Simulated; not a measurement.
SrTlI3: geometry relaxation (part 1 of 2)

SrTlI3 (Pm-3m, 5 atoms in the cell), computed with DFT, PBEsol, plane waves, PAW, no spin polarisation.

The structure was built on a prototype by a generator; it need not be a known phase. Figures and captions count atoms from 1; the log counts them from 0 in places.

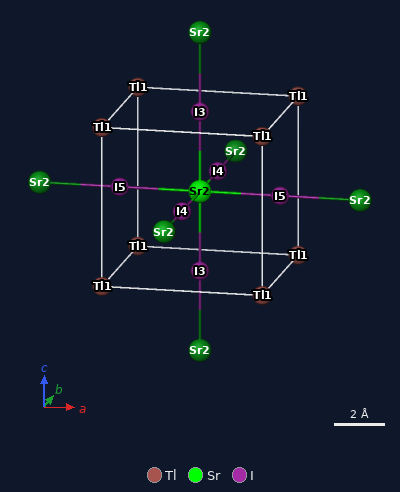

Fig. 1: The starting structure (ball-and-stick view of the cell of the calculation, seen slightly off an axis; neighbours outside the cell are drawn fainter; atoms are numbered from 1 in the order of the input). An atom can appear more than once, as a periodic image.

### Summary

```tsv
quantity	value
outcome	converged
space group (tolerance 0.01 Å)	Pm-3m (221)
electrons treated	74
free energy	−37090.0937 eV
Fermi energy	4.331 eV
gap on the k-point mesh	2.47 eV
pressure	−0.02 GPa
final volume	245.73 Å³
largest force (length of the vector) at the end	under 0.001 eV/Å
final cell	a = 6.264 Å, b = 6.264 Å, c = 6.264 Å, α = 90.00°, β = 90.00°, γ = 90.00°
hardware	2 threads of Arm Neoverse V2, 112 GiB of memory available, shared host
wall time	24 s (CPU time 46 s)
peak memory	0.59 GiB
```

### Remarks

Spin–orbit coupling is left out, which matters for Tl.

### Input file
```yaml
crystal:
  lattice:
    - [6.61370638, 0.0, 0.0]
    - [0.0, 6.61370638, 0.0]
    - [0.0, 0.0, 6.61370638]
  atoms:
    - { symbol: Tl, position: [0.0, 0.0, 0.0] }
    - { symbol: Sr, position: [0.5, 0.5, 0.5] }
    - { symbol: I, position: [0.5, 0.5, 0.0] }
    - { symbol: I, position: [0.5, 0.0, 0.5] }
    - { symbol: I, position: [0.0, 0.5, 0.5] }
kpoints:
  mp_grid: { grid: [4, 4, 4] }
hamiltonian:
  xc: pbesol
scf:
  occupations: { method: fermi_dirac, width: 0.03 }
relax:
  f_tol: 0.01
  cell: {}
  max_steps: 120
output:
  write_density: true
  write_potential: true
  elf: true
  volumetric_format: npy
```

Launched with:
```bash
dft run input.yaml --threads 2 --pin off --max-ram 2211MiB --backend cpu --events-out ev --progress --plain --runs-dir out
```

### Log
```
Engine: dft, aarch64-unknown-linux-gnu
Pseudopotentials: kind: paw
Pseudopotential: Tl, paw, valence charge 13, recommended cutoff 420 eV (normal), Tl.paw
Pseudopotential: Sr, paw, valence charge 10, recommended cutoff 420 eV (normal), Sr.paw
Pseudopotential: I, paw, valence charge 17, recommended cutoff 420 eV (normal), I.paw
Functional definition: PBEsol
  exchange = pbesol_x
  correlation = pbesol_c
Crystal: 5 atoms, lattice volume = 289.291 Å³
Basis set: ecut = 420 eV, 5695 PW (Γ), exchange–correlation on 90×90×90 points (8 copies of the dense FFT grid, shifted against one another)
Bands: 45, of which v1, the nominal top of the filled ones, is band 37 counted from 1 (36 counted from 0)
Symmetry: 48 space group operations
Space group: Pm-3m (ITA 221), of the structure as read, at distance tolerance 6.6e-5 Å
k-points: 10 of 64
Non-local potential: Tl, projectors of the file, l = 0: 2, l = 1: 2, l = 2: 2, l = 3: 1
Non-local potential: Sr, projectors of the file, l = 0: 3, l = 1: 2, l = 2: 2
Non-local potential: I, projectors of the file, l = 0: 2, l = 1: 2, l = 2: 2, l = 3: 2
PAW form: soft (Blöchl's): semilocal exchange-correlation on the pseudo side does not see the compensation charge
PAW frozen core: Tl, regenerated for the run's functional, and the local potential with it (the file was generated under x = pbe(κ = 0.804, μ = 0.2195149727645171), c = pbe(β = 0.06672455060314922))
PAW frozen core: Sr, regenerated for the run's functional, and the local potential with it (the file was generated under x = pbe(κ = 0.804, μ = 0.2195149727645171), c = pbe(β = 0.06672455060314922))
PAW frozen core: I, regenerated for the run's functional, and the local potential with it (the file was generated under x = pbe(κ = 0.804, μ = 0.2195149727645171), c = pbe(β = 0.06672455060314922))
PAW one-centre angular grid: Tl, 590 points (default); XC on 64 Gauss nodes
PAW one-centre angular grid: Sr, 110 points (default); XC on 64 Gauss nodes
PAW one-centre angular grid: I, 590 points (default); XC on 64 Gauss nodes
Initial density: superposition of atomic densities (neutral atoms: chi_scale 0, normalization atom), corrected by the library's trained network
Initial wavefunctions: pseudopotential atomic-orbital guess
Functional: x = pbesol(κ = 0.804, μ = 0.12345679012345678), c = pbesol(β = 0.046)
SCF iter   1: F=—  HF=-37089.818944 eV  |F-HF|=—  |Δ(HF+E_count)|=         —  Δρ=1.72e-3  dr2=1.12e-2  ethr=1.77e-3  ⟨swp⟩=12.4  Hψ=2348  notcnv=0  defer=2
preconditioner: auto → Resta (q_TF=auto, 2.174 Å⁻¹)  ε∞=2.7  [insulator: Δε(μ)=2.512 eV  Ē_g=9.965 eV  σ=0.030 eV  W_gap=1.00  n_scr=56 (ndim 8)  ℏωp=13.1 eV  f_vac=0.221  D(μ)=0.00/eV (n_scr^D=0)  ε∞_Penn≈2.7]
SCF iter   2: F=—  HF=-37089.817207 eV  |F-HF|=—  |Δ(HF+E_count)|=   1.74e-3  Δρ=8.61e-4  dr2=3.53e-3  ethr=1.51e-5  ⟨swp⟩=2.6  Hψ=927  notcnv=0  defer=18
SCF iter   3: F=—  HF=-37089.816652 eV  |F-HF|=—  |Δ(HF+E_count)|=   5.55e-4  Δρ=2.47e-4  dr2=3.16e-4  ethr=4.77e-6  ⟨swp⟩=2.5  Hψ=839  notcnv=0  defer=18
SCF iter   4: F=—  HF=-37089.816607 eV  |F-HF|=—  |Δ(HF+E_count)|=   4.48e-5  Δρ=8.58e-5  dr2=4.73e-5  ethr=4.27e-7  ⟨swp⟩=2.0  Hψ=826  notcnv=0  defer=18
SCF iter   5: F=—  HF=-37089.816593 eV  |F-HF|=—  |Δ(HF+E_count)|=   1.41e-5  Δρ=2.20e-5  dr2=2.56e-6  ethr=6.39e-8  ⟨swp⟩=2.0  Hψ=550  notcnv=0  defer=18
SCF iter   6: F=—  HF=-37089.816597 eV  |F-HF|=—  |Δ(HF+E_count)|=   4.19e-6  Δρ=5.14e-6  dr2=1.58e-7  ethr=3.46e-9  ⟨swp⟩=2.0  Hψ=562  notcnv=0  defer=18
SCF iter   7: F=-37089.816597 eV  HF=-37089.816597 eV  |F-HF|=1.23e-8  |Δ(HF+E_count)|=   3.20e-7  Δρ=1.02e-6  dr2=4.97e-9  ethr=1.35e-10  ⟨swp⟩=9.8  Hψ=3197  notcnv=0
SCF 1 converged in 7 iterations: F = -37089.816597 eV  dr2 = 4.97e-9
  greatest PAW one-centre occupation: 0.999 electrons in one spin orbital (limit 2), on the I atom at site 4 (counted from 0), in its partial waves of l = 2
relax step   1: F+E_penalty+E_count = -37089.81659747 eV  Δ(F+E_penalty+E_count) = +0.000e0 eV  max|allowed force component| = 5.690e-29 eV/Å  Δτ_max = 0.0000 Å  P = -1.731 GPa  Ω = 289.291 Å³  (7 SCF iters, dr2 threshold 1.00e-7 eV, accepted)
Crystal: 5 atoms, lattice volume = 274.488 Å³
Basis set: ecut = 420 eV, 5377 PW (Γ), exchange–correlation on 90×90×90 points (8 copies of the dense FFT grid, shifted against one another)
Initial density: handed on by an earlier stage of this run
Initial wavefunctions: those handed on with the density
iter 1 solved again at ethr=3.78e-5 eV; its pass at ethr=3.10e-3 eV (dr2=2.80e-2 eV) is discarded
SCF iter   1: F=—  HF=-37089.973017 eV  |F-HF|=—  |Δ(HF+E_count)|=         —  Δρ=1.73e-3  dr2=2.88e-2  ethr=3.78e-5  ⟨swp⟩=2.9  Hψ=2431  notcnv=0
preconditioner: auto → Resta (q_TF=auto, 2.193 Å⁻¹)  ε∞=2.8  [insulator: Δε(μ)=2.381 eV  Ē_g=10.066 eV  σ=0.030 eV  W_gap=1.00  n_scr=56 (ndim 8)  ℏωp=13.4 eV  f_vac=0.182  D(μ)=0.00/eV (n_scr^D=0)  ε∞_Penn≈2.8]
SCF iter   2: F=—  HF=-37089.963034 eV  |F-HF|=—  |Δ(HF+E_count)|=   9.98e-3  Δρ=7.57e-4  dr2=6.00e-3  ethr=3.78e-5  ⟨swp⟩=3.6  Hψ=696  notcnv=0
SCF iter   3: F=—  HF=-37089.960533 eV  |F-HF|=—  |Δ(HF+E_count)|=   2.50e-3  Δρ=2.48e-4  dr2=2.70e-4  ethr=8.10e-6  ⟨swp⟩=3.2  Hψ=868  notcnv=0
SCF iter   4: F=—  HF=-37089.960436 eV  |F-HF|=—  |Δ(HF+E_count)|=   9.71e-5  Δρ=7.39e-5  dr2=2.62e-5  ethr=3.65e-7  ⟨swp⟩=2.1  Hψ=755  notcnv=0
SCF iter   5: F=—  HF=-37089.960438 eV  |F-HF|=—  |Δ(HF+E_count)|=   2.03e-6  Δρ=2.25e-5  dr2=1.64e-6  ethr=3.54e-8  ⟨swp⟩=2.0  Hψ=820  notcnv=0
SCF iter   6: F=-37089.960442 eV  HF=-37089.960442 eV  |F-HF|=2.30e-7  |Δ(HF+E_count)|=   3.54e-6  Δρ=6.01e-6  dr2=1.79e-7  ethr=6.76e-10  ⟨swp⟩=10.9  Hψ=3421  notcnv=0
SCF 2 converged in 6 iterations: F = -37089.960442 eV  dr2 = 1.79e-7
  Residual-converged pass: ⟨swp⟩=1.0  Hψ=490  notcnv=0  max |occ|·‖R‖ = 7.1e-9 eV (tolerance 1.0e-8 eV)  dr2=1.79e-7  dr2_onsite=2.42e-8  max |Δocc| = 0.0e0
  greatest PAW one-centre occupation: 0.999 electrons in one spin orbital (limit 2), on the I atom at site 3 (counted from 0), in its partial waves of l = 2
relax step   2: F+E_penalty+E_count = -37089.96044201 eV  Δ(F+E_penalty+E_count) = -1.438e-1 eV  max|allowed force component| = 4.696e-29 eV/Å  Δτ_max = 0.0000 Å  P = -1.333 GPa  Ω = 274.488 Å³  energy of the carried Pulay correction = +1.173e-3 eV  (6 SCF iters, dr2 threshold 5.00e-7 eV, accepted)
Crystal: 5 atoms, lattice volume = 235.629 Å³
Basis set: ecut = 420 eV, 4625 PW (Γ), exchange–correlation on 90×90×90 points (8 copies of the dense FFT grid, shifted against one another)
iter 1 solved again at ethr=3.09e-4 eV; its pass at ethr=3.10e-3 eV (dr2=2.28e-1 eV) is discarded
SCF iter   1: F=—  HF=-37090.177397 eV  |F-HF|=—  |Δ(HF+E_count)|=         —  Δρ=5.41e-3  dr2=2.31e-1  ethr=3.09e-4  ⟨swp⟩=1.7  Hψ=2463  notcnv=0
preconditioner: auto → Resta (q_TF=auto, 2.249 Å⁻¹)  ε∞=3.0  [insulator: Δε(μ)=2.284 eV  Ē_g=10.281 eV  σ=0.030 eV  W_gap=1.00  n_scr=32 (ndim 8)  ℏωp=14.5 eV  f_vac=0.099  D(μ)=0.00/eV (n_scr^D=0)  ε∞_Penn≈3.0]
SCF iter   2: F=—  HF=-37090.098571 eV  |F-HF|=—  |Δ(HF+E_count)|=   7.88e-2  Δρ=2.44e-3  dr2=5.09e-2  ethr=3.09e-4  ⟨swp⟩=4.3  Hψ=779  notcnv=0  defer=1
SCF iter   3: F=—  HF=-37090.077146 eV  |F-HF|=—  |Δ(HF+E_count)|=   2.14e-2  Δρ=7.17e-4  dr2=1.89e-3  ethr=6.88e-5  ⟨swp⟩=4.6  Hψ=1006  notcnv=0  defer=4
SCF iter   4: F=—  HF=-37090.076822 eV  |F-HF|=—  |Δ(HF+E_count)|=   3.23e-4  Δρ=2.27e-4  dr2=1.92e-4  ethr=2.56e-6  ⟨swp⟩=2.2  Hψ=822  notcnv=0  defer=4
SCF iter   5: F=—  HF=-37090.076783 eV  |F-HF|=—  |Δ(HF+E_count)|=   3.96e-5  Δρ=6.45e-5  dr2=1.07e-5  ethr=2.59e-7  ⟨swp⟩=2.0  Hψ=801  notcnv=0  defer=4
SCF iter   6: F=—  HF=-37090.076804 eV  |F-HF|=—  |Δ(HF+E_count)|=   2.10e-5  Δρ=1.64e-5  dr2=1.07e-6  ethr=1.44e-8  ⟨swp⟩=2.0  Hψ=651  notcnv=0  defer=4
SCF iter   7: F=-37090.076806 eV  HF=-37090.076806 eV  |F-HF|=2.87e-7  |Δ(HF+E_count)|=   1.79e-6  Δρ=5.36e-6  dr2=1.21e-7  ethr=6.76e-10  ⟨swp⟩=10.2  Hψ=3243  notcnv=0
SCF 3 converged in 7 iterations: F = -37090.076806 eV  dr2 = 1.21e-7
relax step   3: F+E_penalty+E_count = -37090.07680593 eV  Δ(F+E_penalty+E_count) = -1.164e-1 eV  max|allowed force component| = 1.720e-29 eV/Å  Δτ_max = 0.0000 Å  P = +0.711 GPa  Ω = 235.629 Å³  energy of the carried Pulay correction = +4.824e-3 eV  (7 SCF iters, dr2 threshold 5.00e-7 eV, accepted)
Crystal: 5 atoms, lattice volume = 247.825 Å³
Basis set: ecut = 420 eV, 4945 PW (Γ), exchange–correlation on 90×90×90 points (8 copies of the dense FFT grid, shifted against one another)
iter 1 solved again at ethr=3.64e-5 eV; its pass at ethr=3.10e-3 eV (dr2=2.70e-2 eV) is discarded
SCF iter   1: F=—  HF=-37090.108363 eV  |F-HF|=—  |Δ(HF+E_count)|=         —  Δρ=1.81e-3  dr2=2.80e-2  ethr=3.64e-5  ⟨swp⟩=3.1  Hψ=2368  notcnv=0
preconditioner: auto → Resta (q_TF=auto, 2.231 Å⁻¹)  ε∞=2.7  [insulator: Δε(μ)=2.535 eV  Ē_g=11.788 eV  σ=0.030 eV  W_gap=1.00  n_scr=32 (ndim 8)  ℏωp=15.3 eV  f_vac=0.144  D(μ)=0.00/eV (n_scr^D=0)  ε∞_Penn≈2.7]
SCF iter   2: F=—  HF=-37090.098465 eV  |F-HF|=—  |Δ(HF+E_count)|=   9.90e-3  Δρ=8.22e-4  dr2=6.25e-3  ethr=3.64e-5  ⟨swp⟩=3.9  Hψ=699  notcnv=0
SCF iter   3: F=—  HF=-37090.095804 eV  |F-HF|=—  |Δ(HF+E_count)|=   2.66e-3  Δρ=2.54e-4  dr2=2.05e-4  ethr=8.45e-6  ⟨swp⟩=3.2  Hψ=871  notcnv=0  defer=1
SCF iter   4: F=—  HF=-37090.095744 eV  |F-HF|=—  |Δ(HF+E_count)|=   6.05e-5  Δρ=7.82e-5  dr2=2.57e-5  ethr=2.77e-7  ⟨swp⟩=2.1  Hψ=786  notcnv=0  defer=1
SCF iter   5: F=—  HF=-37090.095746 eV  |F-HF|=—  |Δ(HF+E_count)|=   1.91e-6  Δρ=2.50e-5  dr2=1.64e-6  ethr=3.47e-8  ⟨swp⟩=2.0  Hψ=819  notcnv=0  defer=1
SCF iter   6: F=-37090.095749 eV  HF=-37090.095749 eV  |F-HF|=1.64e-7  |Δ(HF+E_count)|=   2.99e-6  Δρ=6.72e-6  dr2=1.91e-7  ethr=6.76e-10  ⟨swp⟩=10.8  Hψ=3410  notcnv=0
SCF 4 converged in 6 iterations: F = -37090.095749 eV  dr2 = 1.91e-7
relax step   4: F+E_penalty+E_count = -37090.09574884 eV  Δ(F+E_penalty+E_count) = -1.894e-2 eV  max|allowed force component| = 6.718e-30 eV/Å  Δτ_max = 0.0000 Å  P = -0.140 GPa  Ω = 247.825 Å³  energy of the carried Pulay correction = +3.575e-3 eV  (6 SCF iters, dr2 threshold 5.00e-7 eV, accepted)
Crystal: 5 atoms, lattice volume = 245.734 Å³
Basis set: ecut = 420 eV, 4801 PW (Γ), exchange–correlation on 90×90×90 points (8 copies of the dense FFT grid, shifted against one another)
iter 1 solved again at ethr=1.01e-6 eV; its pass at ethr=3.10e-3 eV (dr2=7.49e-4 eV) is discarded
SCF iter   1: F=—  HF=-37090.097324 eV  |F-HF|=—  |Δ(HF+E_count)|=         —  Δρ=3.07e-4  dr2=7.85e-4  ethr=1.01e-6  ⟨swp⟩=2.1  Hψ=2222  notcnv=0
preconditioner: auto → Resta (q_TF=auto, 2.234 Å⁻¹)  ε∞=2.7  [insulator: Δε(μ)=2.459 eV  Ē_g=11.782 eV  σ=0.030 eV  W_gap=1.00  n_scr=32 (ndim 8)  ℏωp=15.4 eV  f_vac=0.136  D(μ)=0.00/eV (n_scr^D=0)  ε∞_Penn≈2.7]
SCF iter   2: F=—  HF=-37090.097056 eV  |F-HF|=—  |Δ(HF+E_count)|=   2.69e-4  Δρ=1.37e-4  dr2=1.70e-4  ethr=1.01e-6  ⟨swp⟩=2.0  Hψ=505  notcnv=0
SCF iter   3: F=—  HF=-37090.096982 eV  |F-HF|=—  |Δ(HF+E_count)|=   7.32e-5  Δρ=4.34e-5  dr2=5.64e-6  ethr=2.30e-7  ⟨swp⟩=2.6  Hψ=667  notcnv=0
SCF iter   4: F=—  HF=-37090.096943 eV  |F-HF|=—  |Δ(HF+E_count)|=   3.95e-5  Δρ=1.18e-5  dr2=5.46e-7  ethr=7.62e-9  ⟨swp⟩=2.0  Hψ=711  notcnv=0
SCF iter   5: F=-37090.096943 eV  HF=-37090.096943 eV  |F-HF|=4.50e-8  |Δ(HF+E_count)|=   1.74e-8  Δρ=3.76e-6  dr2=4.13e-8  ethr=6.61e-11  ⟨swp⟩=7.8  Hψ=3484  notcnv=0
SCF 5 converged in 5 iterations: F = -37090.096943 eV  dr2 = 4.13e-8
relax step   5: F+E_penalty+E_count = -37090.09694301 eV  Δ(F+E_penalty+E_count) = -1.194e-3 eV  max|allowed force component| = 1.003e-29 eV/Å  Δτ_max = 0.0000 Å  P = -0.011 GPa  Ω = 245.734 Å³  energy of the carried Pulay correction = +3.782e-3 eV  (5 SCF iters, dr2 threshold 4.89e-8 eV, accepted)
Initial wavefunctions: pseudopotential atomic-orbital guess (no wavefunctions were taken with the density)
iter 1 solved again at ethr=1.03e-6 eV; its pass at ethr=3.10e-3 eV (dr2=7.59e-4 eV) is discarded
SCF iter   1: F=—  HF=-37090.093727 eV  |F-HF|=—  |Δ(HF+E_count)|=         —  Δρ=1.14e-4  dr2=5.00e-6  ethr=1.03e-6  ⟨swp⟩=3.5  Hψ=3526  notcnv=0
preconditioner: auto → Resta (q_TF=auto, 2.234 Å⁻¹)  ε∞=2.7  [insulator: Δε(μ)=2.470 eV  Ē_g=11.785 eV  σ=0.030 eV  W_gap=1.00  n_scr=32 (ndim 8)  ℏωp=15.4 eV  f_vac=0.134  D(μ)=0.00/eV (n_scr^D=0)  ε∞_Penn≈2.7]
SCF iter   2: F=—  HF=-37090.093687 eV  |F-HF|=—  |Δ(HF+E_count)|=   3.92e-5  Δρ=5.66e-5  dr2=1.13e-6  ethr=6.75e-9  ⟨swp⟩=2.4  Hψ=829  notcnv=0
SCF iter   3: F=—  HF=-37090.093689 eV  |F-HF|=—  |Δ(HF+E_count)|=   1.88e-6  Δρ=8.16e-6  dr2=3.13e-8  ethr=1.53e-9  ⟨swp⟩=2.7  Hψ=758  notcnv=0
SCF iter   4: F=—  HF=-37090.093689 eV  |F-HF|=—  |Δ(HF+E_count)|=   5.49e-8  Δρ=8.63e-7  dr2=1.60e-9  ethr=4.23e-11  ⟨swp⟩=2.1  Hψ=648  notcnv=0
SCF iter   5: F=—  HF=-37090.093689 eV  |F-HF|=—  |Δ(HF+E_count)|=   1.40e-9  Δρ=1.54e-7  dr2=1.23e-10  ethr=2.17e-12  ⟨swp⟩=2.0  Hψ=607  notcnv=0
SCF iter   6: F=-37090.093689 eV  HF=-37090.093689 eV  |F-HF|=1.46e-11  |Δ(HF+E_count)|=  2.76e-10  Δρ=6.55e-8  dr2=1.31e-11  ethr=1.00e-12  ⟨swp⟩=9.6  Hψ=2675  notcnv=0
SCF 6 converged in 6 iterations: F = -37090.093689 eV  dr2 = 1.31e-11
  greatest PAW one-centre occupation: 0.999 electrons in one spin orbital (limit 2), on the I atom at site 2 (counted from 0), in its partial waves of l = 2
relax step   6: F+E_penalty+E_count = -37090.09368928 eV  Δ(F+E_penalty+E_count) = +3.254e-3 eV  max|allowed force component| = 1.171e-29 eV/Å  Δτ_max = 0.0000 Å  P = -0.018 GPa  Ω = 245.734 Å³  stress off target by 1.82e-2 GPa  SCF on the basis re-selected at this cell (its energy is not comparable with the rows above)  (6 SCF iters)
```

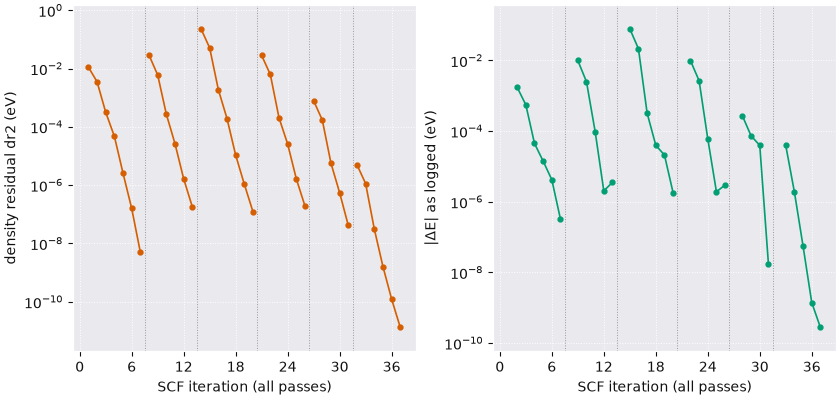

Fig. 2: Convergence of the self-consistent field: density residual dr2 and size of the energy change against the SCF iteration. The dotted lines part the SCF passes of the relaxation: geometry steps, rejected trials and re-solves on a re-selected basis. The 6 passes take 5 to 7 iterations each, 37 in all.

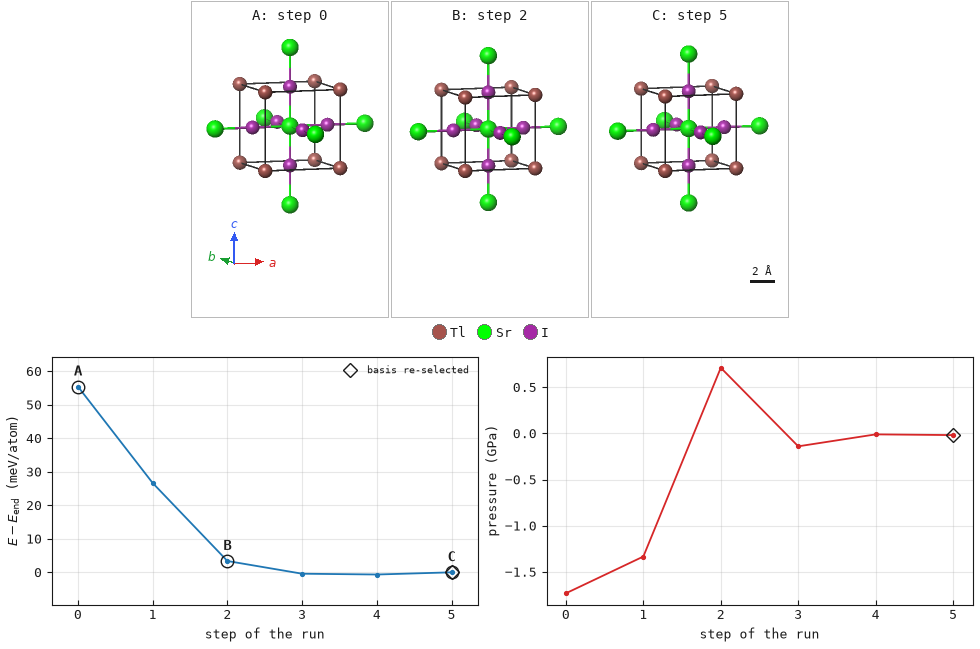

Fig. 3: Frames of the relaxation (ball-and-stick view of the cell of the calculation, with bonded neighbours outside it, seen slightly off an axis) above the curves, on which the letters mark them (the first geometry is step 0 here and step 1 in the log).
